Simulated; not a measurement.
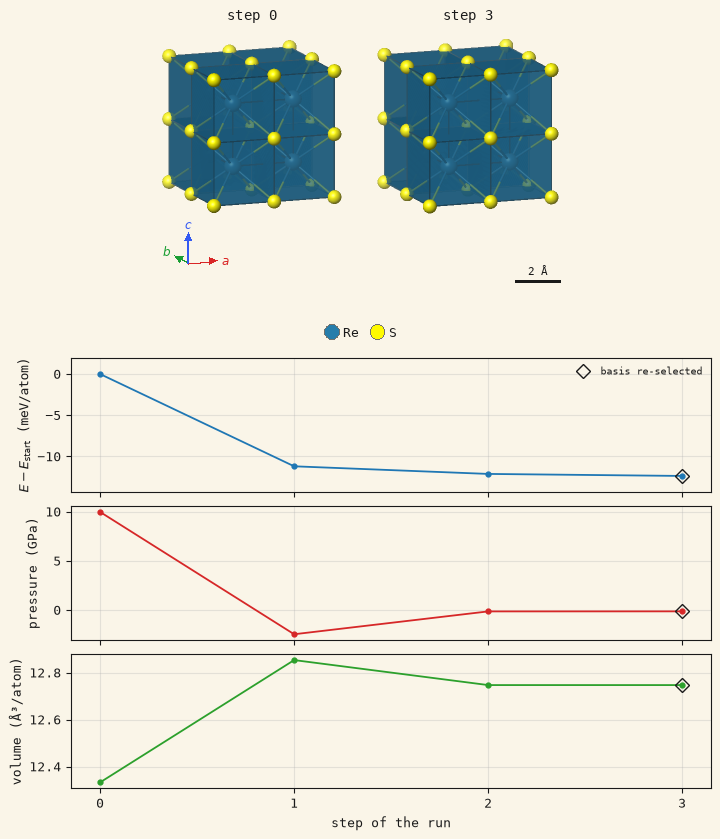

First and last geometry of a relaxation of crystalline ReS (built on the CsCl (B2) type) (coarse preliminary run), with the history of the run. A polyhedral model of the cell of the calculation, seen slightly off an axis.

The calculation used an electronic-structure code, DFT PBEsol, scalar-relativistic, plane waves, PAW. Set-up: plane-wave cutoff 420 eV; k-point mesh 6 × 6 × 6; occupations gaussian; smearing width 0.1 eV; no spin polarisation; cell and atoms relaxed; force threshold 0.05 eV/Å; at most 80 steps.

Question: Did the run converge, and what did it change?

Answer: It converged. No atom moves by more than 0.005 Å relative to the cell. The drawn cell changes as follows: a = b = c 2.911 → 2.943 Å (+1.1 %); the volume changes by +3.4 %. Among the contacts that change: Re–Re 2.911 → 2.943 Å, Re–S 2.521 → 2.549 Å. The space group stays Pm-3m (No. 221). Over 2 accepted moves (3 points after the start) the energy falls by 12.4 meV per atom. All forces vanish by symmetry, so only the cell relaxes. The pressure goes from 9.97 to −0.13 GPa. At 1 point the geometry stayed and the basis and grid were re-selected for the new cell (energy shift of 0.2 meV per atom at most each time).

A run of the PBEsol cell relaxation behind this (2 atoms in its input) needed 2.8 s on one thread of Arm Neoverse V1, with a peak memory of 0.27 GiB. The command was `dft run input.yaml --threads 1 --pin off --max-ram 2560MiB --backend cpu --events-out ev --progress --plain --runs-dir out`. The host was shared with other jobs. The program was a development build.
